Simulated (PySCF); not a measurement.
**Run report: SiPH5SO3, geometry relaxation**

- system: SiPH5SO3
- method: PBE0-D3(BJ)/def2-SVP geometry optimisation, gas phase (PySCF 2.14.0)

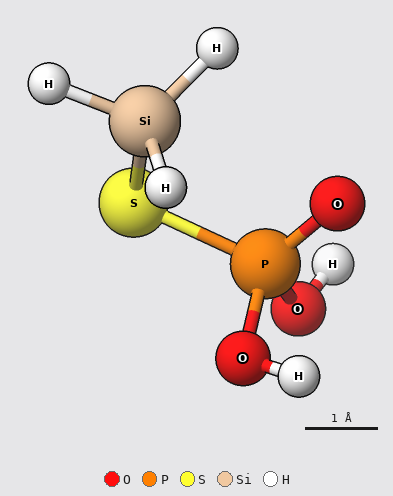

The structure as given in the input (ball-and-stick view, seen at a tilt). Bond lengths as drawn: H–O 0.95 Å, H–Si 1.44 to 1.47 Å, O–P 1.45 to 1.60 Å, P–S 2.06 Å and S–Si 2.18 Å.

Key numbers

| quantity | value |
| --- | --- |
| outcome | converged |
| total energy | −1256.702214 hartree |
| dipole moment | 0.85 D |
| point group | C1 |
| hardware | 1 CPU thread, shared host |
| wall time | 64 s |
| peak memory | 0.63 GiB |

The input
```
{"job": {"xc": "PBE0", "basis": "def2-SVP", "d3": "d3bj", "grid": 2, "kind": "geom", "shake": 0.01}, "charge": 0, "multiplicity": 1}
O      0.537453     1.271217     0.760425
P      0.955746     0.235638    -0.164259
O      2.170080     0.676938    -1.096471
O      1.580961    -1.044700     0.568142
S     -0.484693    -0.522935    -1.430727
Si    -1.979008    -0.360281     0.143184
H      2.081338     1.574703    -1.396169
H      1.984660    -0.769593     1.382920
H     -3.070795    -1.084758    -0.463800
H     -2.265124     1.041736     0.365601
H     -1.477929    -1.046465     1.341454
```

The first line tells a small driver script what to run in PySCF; the rest is the geometry in Å.

Launched with:
```bash
OMP_NUM_THREADS=1 python <driver script> task.json out
```

Output
```
step   0  E = -1256.69503826  max force = 0.033263
step   1  E = -1256.70111095  max force = 0.005068
step   2  E = -1256.70149585  max force = 0.001333
step   3  E = -1256.70177302  max force = 0.001992
step   4  E = -1256.70193662  max force = 0.001825
step   5  E = -1256.70215188  max force = 0.001059
step   6  E = -1256.70220072  max force = 0.000861
step   7  E = -1256.70221362  max force = 0.000246
optimisation converged
```

Trajectory as extended XYZ (Å, eV, eV/Å), 8 frames, from step=0 to step=7
```
11
Properties=species:S:1:pos:R:3:forces:R:3 step=0 energy=-34196.41380
O     0.5374    1.2712    0.7604   -1.1325   1.7105   1.4931
P     0.9557    0.2356   -0.1643    1.0097  -1.2624  -0.8367
O     2.1701    0.6769   -1.0965    0.5853  -0.7187  -0.4021
O     1.5810   -1.0447    0.5681   -0.3877  -0.7047  -0.8840
S    -0.4847   -0.5229   -1.4307    0.0579  -0.0793   0.0548
Si   -1.9790   -0.3603    0.1432    0.6607  -0.0861  -0.2702
H     2.0813    1.5747   -1.3962   -0.1022   0.7864  -0.2568
H     1.9847   -0.7696    1.3829    0.3972   0.2546   0.8333
H    -3.0708   -1.0848   -0.4638   -0.8426  -0.4120  -0.2411
H    -2.2651    1.0417    0.3656   -0.3148   0.6527   0.1841
H    -1.4779   -1.0465    1.3415    0.0691  -0.1410   0.3256
11
Properties=species:S:1:pos:R:3:forces:R:3 step=1 energy=-34196.57904
O     0.5800    1.2755    0.8095   -0.0302  -0.0195  -0.0058
P     1.0377    0.2300   -0.1379    0.0056   0.1253   0.1501
O     2.2174    0.6739   -1.1422   -0.0462  -0.0016  -0.0399
O     1.6755   -1.0750    0.5481    0.0757  -0.0251   0.0193
S    -0.4523   -0.5401   -1.3612   -0.0829  -0.0413  -0.0692
Si   -2.0443   -0.3433    0.1192    0.2606   0.0189  -0.0036
H     2.0924    1.5873   -1.4355   -0.0118  -0.0381   0.0069
H     2.1013   -0.8211    1.3811   -0.0196  -0.0396  -0.0452
H    -3.1776   -1.0878   -0.4842   -0.0706  -0.0600  -0.0614
H    -2.4082    1.0752    0.3419   -0.0351   0.0702   0.0008
H    -1.5892   -1.0032    1.3714   -0.0455   0.0107   0.0479
11
Properties=species:S:1:pos:R:3:forces:R:3 step=2 energy=-34196.58951
O     0.5601    1.2248    0.8508   -0.0174  -0.0325   0.0016
P     1.0383    0.2089   -0.1183    0.0354   0.0007   0.0202
O     2.1872    0.6980   -1.1360    0.0162   0.0297   0.0151
O     1.7222   -1.0948    0.5277    0.0113   0.0338  -0.0107
S    -0.4384   -0.5761   -1.3502   -0.0605  -0.0313   0.0051
Si   -2.0353   -0.3240    0.1100    0.0685   0.0198  -0.0044
H     2.0282    1.6095   -1.4163   -0.0037  -0.0054  -0.0146
H     2.1536   -0.8546    1.3606    0.0026  -0.0193  -0.0037
H    -3.1626   -1.0937   -0.4871   -0.0108  -0.0050  -0.0048
H    -2.4075    1.1051    0.2682   -0.0111   0.0010  -0.0063
H    -1.6132   -0.9316    1.4011   -0.0305   0.0082   0.0025
11
Properties=species:S:1:pos:R:3:forces:R:3 step=3 energy=-34196.59706
O     0.5346    1.1278    0.9161   -0.0125   0.0245   0.0076
P     1.0473    0.1698   -0.0930    0.0471  -0.1025  -0.0662
O     2.1465    0.7459   -1.1205    0.0316   0.0267   0.0675
O     1.8117   -1.1181    0.4920   -0.0216   0.0424  -0.0533
S    -0.4201   -0.6484   -1.3196    0.0045  -0.0233   0.0529
Si   -2.0345   -0.2956    0.0944   -0.0824   0.0192   0.0158
H     1.9290    1.6507   -1.3813   -0.0090   0.0085  -0.0231
H     2.2530   -0.8935    1.3233    0.0082   0.0106   0.0144
H    -3.1568   -1.0917   -0.4869    0.0271   0.0324   0.0137
H    -2.4047    1.1442    0.1469    0.0114  -0.0263  -0.0033
H    -1.6734   -0.8195    1.4391   -0.0044  -0.0121  -0.0260
11
Properties=species:S:1:pos:R:3:forces:R:3 step=4 energy=-34196.60151
O     0.5237    1.0723    0.9501   -0.0099   0.0249   0.0212
P     1.0561    0.1441   -0.0768    0.0184  -0.0682  -0.0823
O     2.1202    0.7741   -1.1095    0.0364   0.0205   0.0511
O     1.8779   -1.1220    0.4738   -0.0300   0.0200  -0.0451
S    -0.4087   -0.7059   -1.2869    0.0291  -0.0303   0.0598
Si   -2.0407   -0.2824    0.0870   -0.0939   0.0302   0.0051
H     1.8595    1.6684   -1.3671   -0.0116   0.0029  -0.0204
H     2.3276   -0.8960    1.3000    0.0087   0.0142   0.0156
H    -3.1663   -1.0673   -0.5033    0.0256   0.0273   0.0076
H    -2.3834    1.1651    0.0889    0.0167  -0.0220   0.0045
H    -1.7333   -0.7786    1.4541    0.0105  -0.0195  -0.0170
11
Properties=species:S:1:pos:R:3:forces:R:3 step=5 energy=-34196.60737
O     0.5099    0.9821    1.0069    0.0065   0.0034   0.0202
P     1.0710    0.1017   -0.0478   -0.0545   0.0182  -0.0454
O     2.0665    0.8170   -1.0930    0.0218   0.0259  -0.0021
O     1.9922   -1.1150    0.4459   -0.0155  -0.0353   0.0124
S    -0.3890   -0.8214   -1.2105    0.0380  -0.0293   0.0284
Si   -2.0517   -0.2628    0.0775   -0.0415   0.0344  -0.0186
H     1.7245    1.6816   -1.3576   -0.0051  -0.0064  -0.0144
H     2.4600   -0.8757    1.2585    0.0056   0.0065   0.0027
H    -3.1865   -0.9969   -0.5558    0.0084   0.0035  -0.0023
H    -2.3110    1.1997    0.0162    0.0149  -0.0039   0.0151
H    -1.8533   -0.7388    1.4700    0.0214  -0.0171   0.0041
11
Properties=species:S:1:pos:R:3:forces:R:3 step=6 energy=-34196.60870
O     0.5030    0.9786    1.0062    0.0105  -0.0022   0.0107
P     1.0694    0.0989   -0.0466   -0.0443   0.0281  -0.0204
O     2.0594    0.8198   -1.0941    0.0071   0.0040   0.0005
O     1.9985   -1.1100    0.4511    0.0050  -0.0225   0.0160
S    -0.3854   -0.8428   -1.1988    0.0237  -0.0145  -0.0026
Si   -2.0494   -0.2622    0.0781   -0.0104   0.0268  -0.0054
H     1.7052    1.6757   -1.3710   -0.0038  -0.0102  -0.0067
H     2.4674   -0.8632    1.2610    0.0044   0.0032  -0.0035
H    -3.1904   -0.9700   -0.5721   -0.0033  -0.0048  -0.0029
H    -2.2787    1.2051    0.0305    0.0036   0.0004   0.0085
H    -1.8662   -0.7583    1.4660    0.0076  -0.0085   0.0057
11
Properties=species:S:1:pos:R:3:forces:R:3 step=7 energy=-34196.60905
O     0.5014    0.9830    1.0029    0.0020  -0.0060  -0.0025
P     1.0670    0.0992   -0.0471   -0.0049   0.0126   0.0058
O     2.0581    0.8155   -1.0971    0.0003  -0.0010   0.0006
O     1.9968   -1.1070    0.4578    0.0019  -0.0109   0.0086
S    -0.3848   -0.8500   -1.1954    0.0047   0.0027  -0.0060
Si   -2.0483   -0.2611    0.0799    0.0017   0.0037   0.0032
H     1.6995    1.6658   -1.3853   -0.0021  -0.0049  -0.0068
H     2.4683   -0.8536    1.2642    0.0017   0.0026  -0.0055
H    -3.1936   -0.9527   -0.5804   -0.0034  -0.0024   0.0006
H    -2.2618    1.2086    0.0489   -0.0007   0.0022   0.0002
H    -1.8699   -0.7761    1.4621   -0.0013   0.0015   0.0018
```

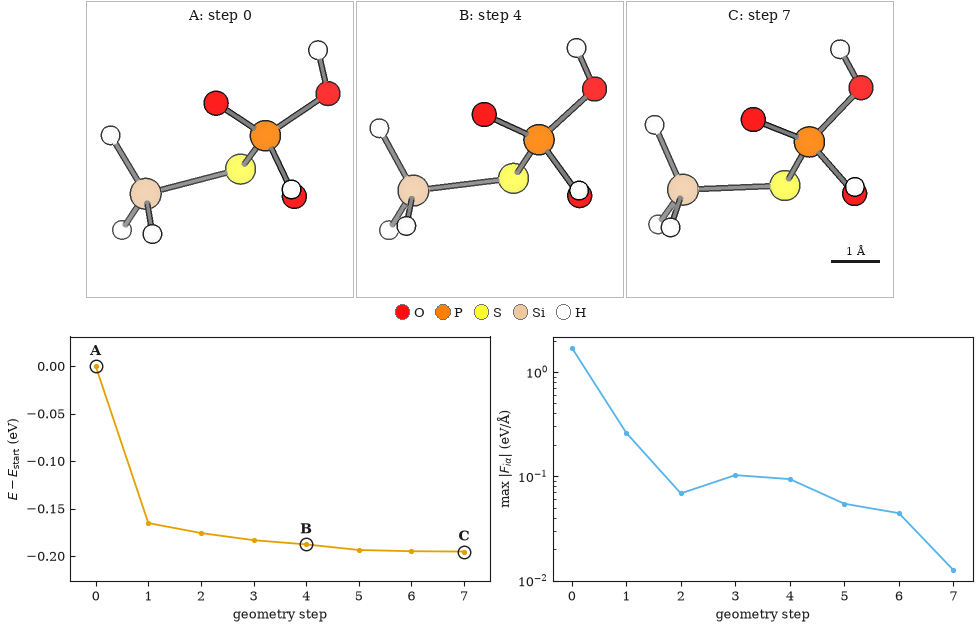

Frames of the relaxation (ball-and-stick view, seen at a tilt) above the curves, on which the letters mark them (steps are counted from 0).

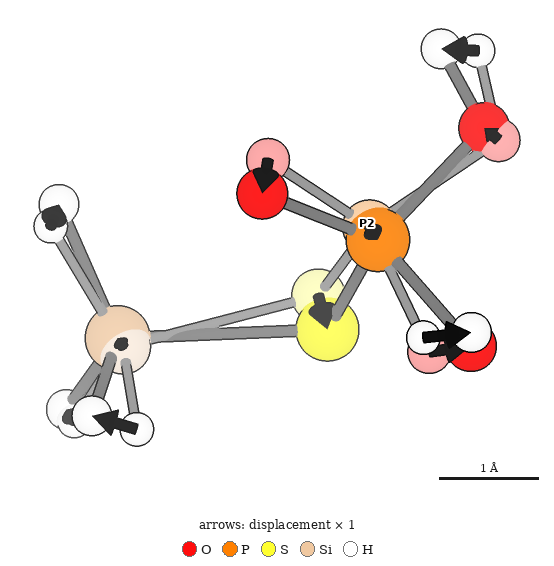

Start (faint) and end (solid) with the displacements as black arrows, at true length (ball-and-stick view, seen at a tilt). The two geometries are laid on each other by the best rigid fit. Over 7 geometry steps the energy falls by 0.195 eV. Largest force component: 1.7 eV/Å at the start, 0.013 eV/Å at the end. The atom that moves furthest after the best rigid fit is H8 (0.50 Å). Largest moves by element: H 0.50 Å, O 0.44 Å, S 0.41 Å, P 0.21 Å, Si 0.13 Å. Among the contacts that change: Si6–H9 1.444 → 1.492 Å, Si6–H10 1.448 → 1.485 Å, O1–P2 1.450 → 1.484 Å, P2–O3 1.593 → 1.612 Å. Among the angles that change: P2–S5–Si6 90.5° → 95.0°, H9–Si6–H10 113.6° → 109.8°, O1–P2–S5 116.9° → 113.3°. (Atoms are counted from 1 in the order of the input.)

Hardware: one thread of Arm Neoverse V2. The machine was shared with other jobs.
